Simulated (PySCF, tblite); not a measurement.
# C₄H₁₂GeN₂: geometry, infrared bands and NMR shifts

What infrared bands and NMR shifts should C₄H₁₂GeN₂ (`CN1CCC[N]1[GeH3]`) show?

Programs: tblite 0.8.0 and PySCF 2.14.0, with density-fitted response routines of our own. Each step states its level of theory. These are calculated values for one molecule in the gas phase, unless marked as measured. Atoms are numbered from 0 throughout.

## Step 1: Starting geometry

19 atoms, charge 0, multiplicity 1; geometry from: force field or distance geometry start.

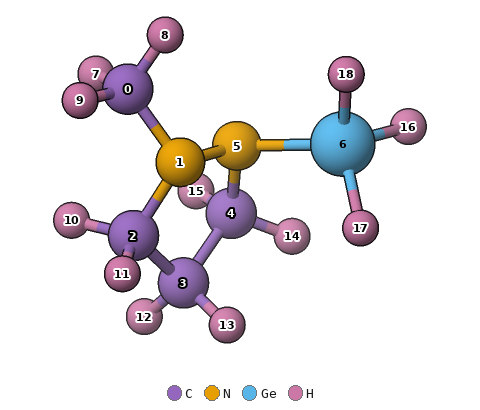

As it starts; carbon purple, nitrogen amber, germanium blue, hydrogen pink, atoms numbered; sticks join atoms by distance.

## Step 2: Relaxing the molecule with GFN2-xTB

What the job is given:

```
{"job": {"kind": "relax", "xc": "GFN2-xTB", "basis": "xTB"}, "charge": 0, "multiplicity": 1}
C     -1.340300    -1.684000     0.200200
N     -0.387300    -0.710900    -0.342800
C     -1.046200     0.390000    -1.019300
C     -0.289500     1.641200    -0.671900
C      0.261700     1.279200     0.698600
N      0.351500    -0.184200     0.747200
Ge     2.134700    -0.728000     0.498500
H     -1.997800    -1.206500     0.972900
H     -0.802100    -2.535200     0.667600
H     -1.980800    -2.087700    -0.617100
H     -2.117400     0.513900    -0.696000
H     -1.039400     0.221700    -2.118900
H     -0.944800     2.535800    -0.618600
H      0.549400     1.787800    -1.385600
H      1.227600     1.806100     0.880200
H     -0.453900     1.616900     1.487000
H      3.011200    -0.178700     1.660200
H      2.656100    -0.191400    -0.851200
H      2.197600    -2.276500     0.501600
```

Started as:

```console
$ OMP_NUM_THREADS=1 python probes_run.py task.json out
```

The driver reads the jobs from task.json and runs them one after another.

Output:

```text
step      E/eV     max force
  0    -610.18422    1.930
  1    -610.33104    0.801
  2    -610.37811    0.454
  3    -610.40246    0.393
  4    -610.41952    0.266
  5    -610.42799    0.269
  6    -610.43470    0.301
  7    -610.44323    0.297
  8    -610.45335    0.248
  9    -610.46258    0.243
 10    -610.47062    0.202
 11    -610.47822    0.215
 12    -610.48653    0.219
 13    -610.49529    0.267
 14    -610.50310    0.325
 15    -610.50970    0.310
 16    -610.51490    0.207
 17    -610.51833    0.113
 18    -610.52070    0.112
 19    -610.52264    0.133
 20    -610.52445    0.120
 21    -610.52610    0.094
 22    -610.52741    0.098
 23    -610.52852    0.107
 24    -610.52965    0.099
 25    -610.53078    0.075
 26    -610.53170    0.061
 27    -610.53231    0.052
 28    -610.53272    0.043
 29    -610.53308    0.044
 30    -610.53344    0.048
 31    -610.53375    0.043
 32    -610.53398    0.033
 33    -610.53414    0.032
 34    -610.53429    0.043
 35    -610.53446    0.045
 36    -610.53466    0.036
 37    -610.53490    0.035
 38    -610.53518    0.040
 39    -610.53550    0.041
 40    -610.53591    0.048
 41    -610.53646    0.062
 42    -610.53712    0.059
 43    -610.53781    0.062
 44    -610.53850    0.069
 45    -610.53926    0.072
 46    -610.54018    0.096
 47    -610.54123    0.085
 48    -610.54218    0.068
 49    -610.54296    0.067
 50    -610.54370    0.069
 51    -610.54446    0.079
 52    -610.54511    0.055
 53    -610.54557    0.049
 54    -610.54595    0.051
 55    -610.54637    0.066
 56    -610.54683    0.070
 57    -610.54727    0.053
 58    -610.54763    0.034
 59    -610.54795    0.045
 60    -610.54822    0.052
 61    -610.54848    0.048
 62    -610.54872    0.031
 63    -610.54897    0.035
 64    -610.54919    0.043
 65    -610.54951    0.041
 66    -610.54981    0.037
 67    -610.55011    0.030
 68    -610.55042    0.038
 69    -610.55069    0.038
 70    -610.55090    0.037
 71    -610.55107    0.033
 72    -610.55128    0.039
 73    -610.55159    0.051
 74    -610.55194    0.048
 75    -610.55231    0.060
 76    -610.55268    0.061
 77    -610.55315    0.052
 78    -610.55365    0.063
 79    -610.55403    0.046
 80    -610.55426    0.029
 81    -610.55446    0.033
 82    -610.55463    0.033
 83    -610.55480    0.030
 84    -610.55491    0.021
 85    -610.55498    0.015
 86    -610.55504    0.022
 87    -610.55510    0.020
 88    -610.55516    0.018
 89    -610.55522    0.017
 90    -610.55528    0.021
 91    -610.55533    0.025
 92    -610.55539    0.018
 93    -610.55544    0.018
 94    -610.55551    0.020
 95    -610.55558    0.028
 96    -610.55565    0.026
 97    -610.55573    0.028
 98    -610.55581    0.027
 99    -610.55591    0.027
100    -610.55604    0.036
101    -610.55620    0.030
102    -610.55639    0.033
103    -610.55660    0.039
104    -610.55687    0.050
105    -610.55718    0.059
106    -610.55729    0.050
107    -610.55770    0.065
108    -610.55795    0.041
109    -610.55825    0.034
110    -610.55857    0.045
111    -610.55890    0.047
112    -610.55922    0.036
113    -610.55853    0.147
114    -610.55965    0.037
115    -610.55994    0.038
116    -610.55421    0.338
117    -610.56062    0.028
118    -610.56105    0.025
119    -610.55642    0.321
120    -610.56166    0.030
121    -610.56213    0.029
122    -610.55520    0.385
123    -610.56262    0.029
124    -610.56302    0.030
125    -610.55506    0.407
126    -610.56351    0.031
127    -610.56389    0.038
128    -610.55529    0.409
129    -610.56439    0.039
130    -610.56476    0.044
131    -610.56221    0.261
132    -610.56540    0.047
133    -610.56574    0.053
134    -610.56600    0.122
135    -610.56638    0.059
136    -610.56658    0.051
137    -610.56725    0.027
138    -610.56738    0.057
139    -610.56751    0.049
140    -610.56778    0.035
141    -610.56823    0.057
142    -610.56880    0.034
143    -610.56908    0.049
144    -610.56932    0.036
145    -610.56962    0.031
146    -610.56978    0.038
147    -610.56996    0.034
148    -610.57012    0.016
149    -610.57022    0.015
150    -610.57027    0.021
151    -610.57031    0.022
152    -610.57035    0.025
153    -610.57040    0.018
154    -610.57045    0.014
155    -610.57050    0.013
156    -610.57056    0.016
157    -610.57062    0.016
158    -610.57068    0.017
159    -610.57075    0.026
160    -610.57084    0.033
161    -610.57096    0.035
162    -610.57109    0.029
163    -610.57118    0.019
164    -610.57123    0.013
165    -610.57127    0.010
166    -610.57129    0.012
167    -610.57132    0.010
168    -610.57133    0.007
```

Along the way: (not every step is listed) (the energy doesn't fall at every step)

| step | energy from step 0 (eV) | largest force (eV/Å) |
| --- | --- | --- |
| 0 | 0.0000 | 1.9300 |
| 1 | -0.1468 | 0.8014 |
| 2 | -0.1939 | 0.4542 |
| 3 | -0.2182 | 0.3926 |
| 4 | -0.2353 | 0.2662 |
| 5 | -0.2438 | 0.2693 |
| 6 | -0.2505 | 0.3014 |
| 7 | -0.2590 | 0.2967 |
| 8 | -0.2691 | 0.2485 |
| 23 | -0.3443 | 0.1069 |
| 38 | -0.3510 | 0.0396 |
| 53 | -0.3614 | 0.0494 |
| 68 | -0.3662 | 0.0376 |
| 83 | -0.3706 | 0.0301 |
| 98 | -0.3716 | 0.0268 |
| 113 | -0.3743 | 0.1473 |
| 128 | -0.3711 | 0.4087 |
| 143 | -0.3849 | 0.0493 |
| 158 | -0.3865 | 0.0170 |
| 163 | -0.3870 | 0.0191 |
| 164 | -0.3870 | 0.0128 |
| 165 | -0.3871 | 0.0105 |
| 166 | -0.3871 | 0.0117 |
| 167 | -0.3871 | 0.0101 |
| 168 | -0.3871 | 0.0070 |

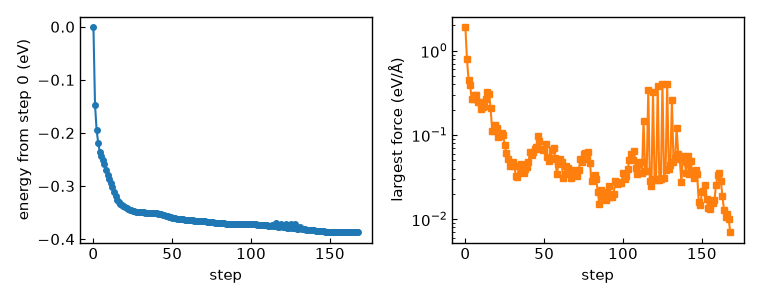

Energy and largest force along the relaxation.

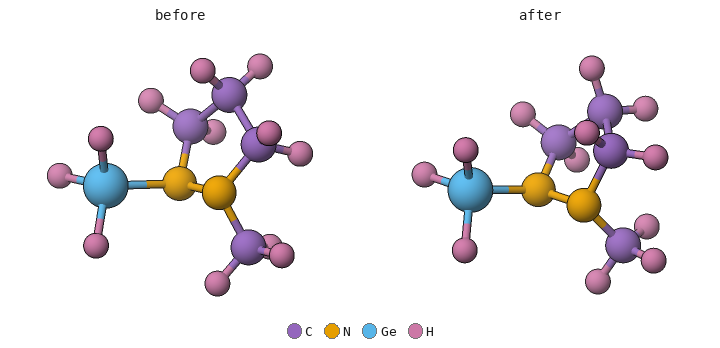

The geometry before (left) and after (right).

Close pairs (by a distance rule), those that changed most:

| bond | before (Å) | after (Å) | change (Å) |
| --- | --- | --- | --- |
| Ge6–H18 | 1.550 | 1.488 | -0.061 |
| Ge6–H16 | 1.555 | 1.497 | -0.058 |
| N5–Ge6 | 1.881 | 1.825 | -0.056 |
| C2–C3 | 1.503 | 1.542 | +0.039 |
| C2–H10 | 1.126 | 1.089 | -0.037 |
| Ge6–H17 | 1.543 | 1.508 | -0.035 |
| C0–H7 | 1.121 | 1.096 | -0.025 |
| C4–H14 | 1.115 | 1.090 | -0.025 |

The final coordinates are the input of the step that follows.

## Step 3: Infrared spectrum with GFN2-xTB

What the job is given:

```
{"job": {"kind": "ir", "xc": "GFN2-xTB", "basis": "xTB"}, "charge": 0, "multiplicity": 1}
C     -1.539356    -1.311318     0.407209
N     -0.361453    -0.826087    -0.295296
C     -0.658750     0.245656    -1.239250
C     -0.571692     1.561463    -0.439517
C      0.178900     1.137021     0.836084
N      0.570401    -0.250186     0.616418
Ge     2.258541    -0.796918     0.190929
H     -2.137235    -0.513022     0.862122
H     -1.204361    -1.990501     1.188700
H     -2.157454    -1.862941    -0.299930
H     -1.628974     0.091351    -1.708761
H      0.116295     0.223136    -2.012100
H     -1.562258     1.948163    -0.202511
H     -0.028009     2.323641    -0.995149
H      1.059119     1.748467     1.035097
H     -0.479110     1.193761     1.711651
H      3.178427    -0.183858     1.200545
H      2.759564    -0.450554    -1.188374
H      2.197601    -2.278023     0.324672
```

Output:

```text
mode    cm-1     km/mol
  1      60.8      0.13
  2      87.0      0.21
  3     117.8      1.53
  4     149.8      1.85
  5     196.7      0.88
  6     229.6      0.94
  7     328.3      9.32
  8     397.2      5.22
  9     476.0     40.94
 10     566.7    104.93
 11     569.0     92.02
 12     683.2      5.26
 13     719.4     16.52
 14     762.8    325.45
 15     807.2     34.66
 16     816.0    158.93
 17     847.3    121.34
 18     901.0     25.23
 19     917.7      5.39
 20     959.9      8.07
 21     993.7      7.19
 22    1041.6      7.29
 23    1057.9     17.41
 24    1070.1      6.84
 25    1122.9      2.32
 26    1139.0      8.29
 27    1182.0      2.06
 28    1189.7      1.93
 29    1209.8      3.30
 30    1233.3      0.05
 31    1274.3      1.43
 32    1288.8      1.29
 33    1297.7     11.67
 34    1398.7      0.23
 35    1469.8      0.95
 36    1477.9      1.73
 37    1483.8      5.71
 38    1493.0      0.26
 39    1505.2      1.39
 40    1909.6    275.32
 41    2019.5    406.61
 42    2100.9    404.77
 43    2898.0     32.77
 44    2913.8     81.44
 45    2934.7     53.39
 46    2978.6     31.03
 47    2996.5     44.24
 48    3006.9     22.92
 49    3011.1     40.84
 50    3013.5     68.99
 51    3031.7     26.15
```

Which atoms move in the most intense modes:

```csv
cm⁻¹,km/mol,atoms
567,104.9,"H16 37 %, H18 34 %, H17 13 %"
569,92.0,"N5 45 %, H17 24 %"
763,325.4,"H18 41 %, H16 38 %, H17 16 %"
816,158.9,"H16 41 %, H18 20 %, H17 15 %"
847,121.3,"H17 47 %, H18 34 %, H16 14 %"
1910,275.3,H17 89 %
2020,406.6,"H16 79 %, H18 11 %"
2101,404.8,"H18 86 %, H16 12 %"
```

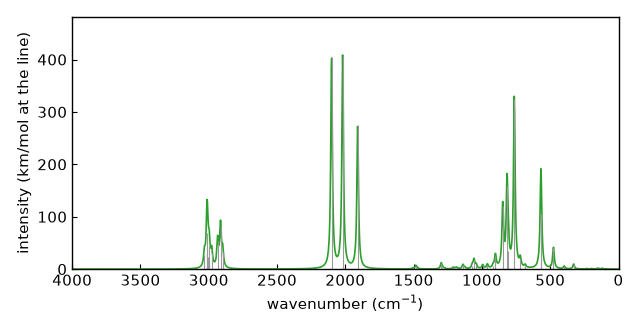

The infrared spectrum from these modes, unscaled. Lines are broadened to a width of 14 cm⁻¹ (Lorentzian).

## Step 4: Nuclear shieldings: PBE0/pcSseg-1

Same as in step 3 but for these lines:

```diff
@@ -1,2 +1,2 @@
-{"job": {"kind": "ir", "xc": "GFN2-xTB", "basis": "xTB"}, "charge": 0, "multiplicity": 1}
+{"job": {"kind": "nmr", "xc": "PBE0", "basis": "pcSseg-1"}, "charge": 0, "multiplicity": 1}
 C     -1.539356    -1.311318     0.407209
```

Level: GIAO PBE0/pcSseg-1 NMR shielding, non-relativistic, gas phase.

Output:

```text
coarse grid: 68040 points
cycle   1  E = -2345.2018720584  dE =  1.240e-01  |g| = 8.852e-01  |ddm| = 3.946e+00
cycle   2  E = -2345.1882811093  dE =  1.359e-02  |g| = 8.751e-01  |ddm| = 9.541e-01
cycle   3  E = -2345.2625416800  dE = -7.426e-02  |g| = 1.312e-01  |ddm| = 5.926e-01
cycle   4  E = -2345.2650116667  dE = -2.470e-03  |g| = 5.857e-02  |ddm| = 1.444e-01
cycle   5  E = -2345.2656813397  dE = -6.697e-04  |g| = 9.945e-03  |ddm| = 6.018e-02
cycle   6  E = -2345.2657020769  dE = -2.074e-05  |g| = 1.833e-03  |ddm| = 1.202e-02
cycle   7  E = -2345.2657027279  dE = -6.511e-07  |g| = 6.692e-04  |ddm| = 2.203e-03
final grid: 144320 points
cycle   8  E = -2345.2657561913  dE = -8.140e-08  |g| = 8.307e-04  |ddm| = 2.838e-03
cycle   9  E = -2345.2657560743  dE =  1.170e-07  |g| = 1.117e-03  |ddm| = 1.593e-03
cycle  10  E = -2345.2657563457  dE = -2.714e-07  |g| = 8.047e-05  |ddm| = 9.190e-04
cycle  11  E = -2345.2657563470  dE = -1.294e-09  |g| = 1.529e-05  |ddm| = 7.145e-05
cycle  12  E = -2345.2657563470  dE = -5.730e-11  |g| = 3.785e-06  |ddm| = 1.861e-05
converged SCF energy = -2345.2657563470

GIAO shielding tensors (ppm)
atom      isotropic    diamagn.    paramagn.     s11        s22        s33       span
  0 C      142.498     246.679    -104.181    103.616    137.321    186.557     82.941
  1 N      153.356     320.119    -166.763     84.549    138.925    236.594    152.045
  2 C      131.912     247.635    -115.723     96.318    126.109    173.310     76.992
  3 C      157.430     251.398     -93.969    113.845    175.537    182.907     69.062
  4 C      138.409     244.978    -106.569     97.275    142.472    175.480     78.205
  5 N      164.821     327.637    -162.816     79.471    142.056    272.937    193.466
  6 Ge    1471.168    2756.213   -1285.045   1344.798   1406.518   1662.188    317.390
  7 H       29.215      30.996      -1.782     24.236     27.162     36.245     12.009
  8 H       29.216      30.511      -1.295     24.360     27.401     35.888     11.528
  9 H       29.384      29.968      -0.584     24.881     26.352     36.918     12.037
 10 H       29.002      31.356      -2.354     24.485     27.167     35.353     10.867
 11 H       28.652      31.531      -2.879     23.596     27.191     35.168     11.572
 12 H       29.515      30.908      -1.393     25.135     26.503     36.907     11.772
 13 H       29.786      30.745      -0.959     25.270     27.142     36.946     11.677
 14 H       28.757      30.944      -2.187     23.206     28.342     34.723     11.517
 15 H       28.123      30.551      -2.428     22.872     25.840     35.658     12.786
 16 H       27.573      29.500      -1.927     20.505     23.053     39.161     18.656
 17 H       27.219      29.536      -2.316     19.725     23.735     38.197     18.472
 18 H       27.371      29.753      -2.382     19.916     23.491     38.707     18.791
```

Run time: 1.8 min. Hardware: 1 thread, shared host.

Shifts follow as δ = σ(reference) − σ, with reference shieldings (ppm) from runs at the same level and on the same kind of geometry: 1H TMS 31.72, 13C TMS 186.9, 15N NH3 267.7, 73Ge GeMe4 1331. The references are single molecules in the gas phase, so shifts against H2O, NH3, PH3, H3PO4 or CFCl3 are not on the usual liquid scales and can be off by tens of ppm. Atoms listed in one row are averaged.

```csv
atoms,environment,σ (ppm),δ (ppm)
C2,sp3 CH2 bonded to N,131.9,55.0
C4,sp3 CH2 bonded to N,138.4,48.5
C0,methyl carbon bonded to N,142.5,44.4
C3,sp3 CH2 in a ring,157.4,29.5
"H16, H17, H18",hydrogen on a germanium bonded to N,27.39,4.33
"H14, H15",hydrogen on an sp3 CH2 bonded to N,28.44,3.28
"H10, H11",hydrogen on an sp3 CH2 bonded to N,28.83,2.89
"H7, H8, H9",hydrogen on a methyl carbon bonded to N,29.27,2.45
"H12, H13",hydrogen on an sp3 CH2 in a ring,29.65,2.07
N1,"nitrogen bonded to 2 C, N, in a 5-membered ring",153.4,114.4
N5,"nitrogen bonded to C, Ge, N, in a 5-membered ring",164.8,102.9
Ge6,"germanium bonded to N, 3 H",1471,-140
```

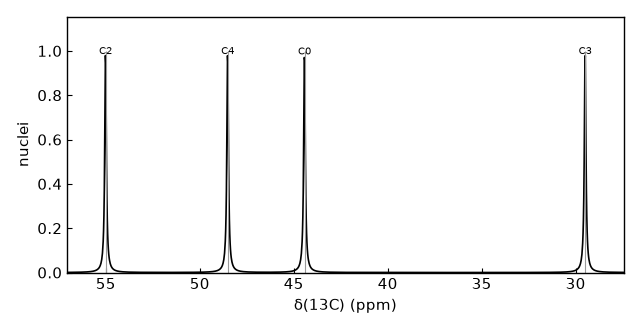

13C lines at the computed shifts, without couplings. Lines are broadened to a width of 0.10 ppm (Lorentzian).

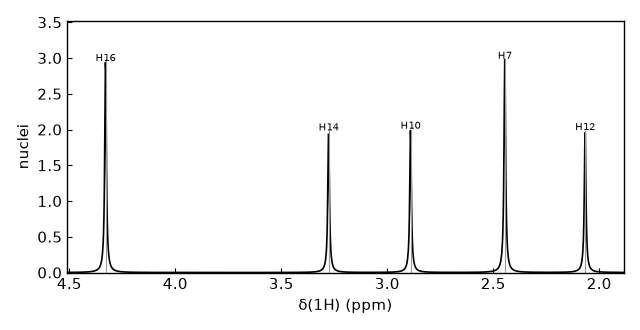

1H lines at the computed shifts, without couplings. Lines are broadened to a width of 0.01 ppm (Lorentzian).

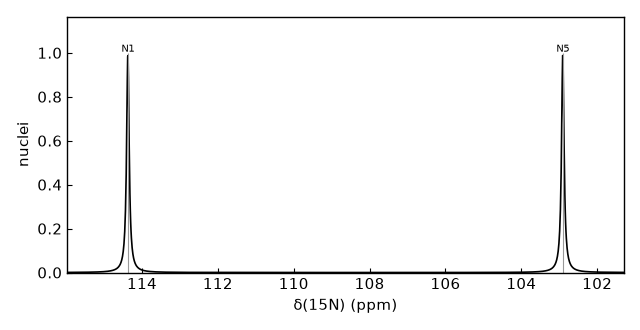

15N lines at the computed shifts, without couplings. Lines are broadened to a width of 0.08 ppm (Lorentzian).

The run also stored atomic charges by several schemes (e):

```csv
atoms,Mulliken,IAO,Hirshfeld,ESP fit
C0,-0.06,-0.31,-0.08,-0.57
N1,-0.42,-0.18,-0.06,-0.13
C2,-0.01,-0.17,-0.04,-0.10
C3,-0.28,-0.30,-0.08,-0.16
C4,0.04,-0.17,-0.04,-0.06
N5,-0.69,-0.41,-0.14,-0.25
Ge6,0.50,0.62,0.33,0.30
```

IAO charges:

C0 -0.31; N1 -0.18; C2 -0.17; C3 -0.30; C4 -0.17; N5 -0.41; Ge6 0.62; H7 0.11; H8 0.16; H9 0.14; H10 0.14; H11 0.14; H12 0.14; H13 0.14; H14 0.14; H15 0.13; H16 -0.11; H17 -0.12; H18 -0.09

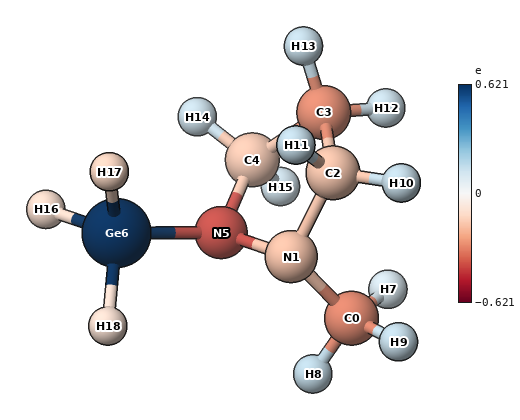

IAO charges, as colours on the atoms.

Mayer bond orders: C0–N1 0.95, N1–C2 0.94, C2–C3 1.02, C3–C4 1.02, C4–N5 0.91, N5–Ge6 0.81, N5–N1 0.96.

Ring of atoms N1, C2, C3, C4, N5: NICS(0) -7.6, NICS(1) -4.1, NICS(1)zz -9.8 ppm (means of both faces).

## Step 5: Outcome

| quantity | value |
| --- | --- |
| strongest single infrared mode (GFN2-xTB) | 2020 cm⁻¹, 407 km/mol |
| zero-point energy (GFN2-xTB) | 96.3 kcal/mol |
| 13C shifts against TMS (PBE0/pcSseg-1) | 55.0, 48.5, 44.4, 29.5 ppm |
| 1H shifts against TMS (PBE0/pcSseg-1, means over atoms taken as alike) | 4.33, 3.28, 2.89, 2.45, 2.07 ppm |
| 15N shifts against NH3 (PBE0/pcSseg-1) | 114.4, 102.9 ppm |
| 73Ge shifts against GeMe4 (PBE0/pcSseg-1) | -140 ppm |

Over 168 steps the energy fell by 0.387 eV; of the close pairs, Ge6–H18 changed most, 1.550 to 1.488 Å. All 51 modes are real, so the xTB geometry is a minimum. The strongest single mode, at 2020 cm⁻¹, moves mainly H16. Unscaled tight-binding wavenumbers are off by several per cent, some by more. Its intensities can rank the bands wrongly. At PBE0/pcSseg-1: The widest tensor belongs to Ge6: span 317 ppm, with a paramagnetic part of -1285 ppm. Spin-orbit coupling is left out, which matters for shieldings and couplings at and beside the heavy atoms.
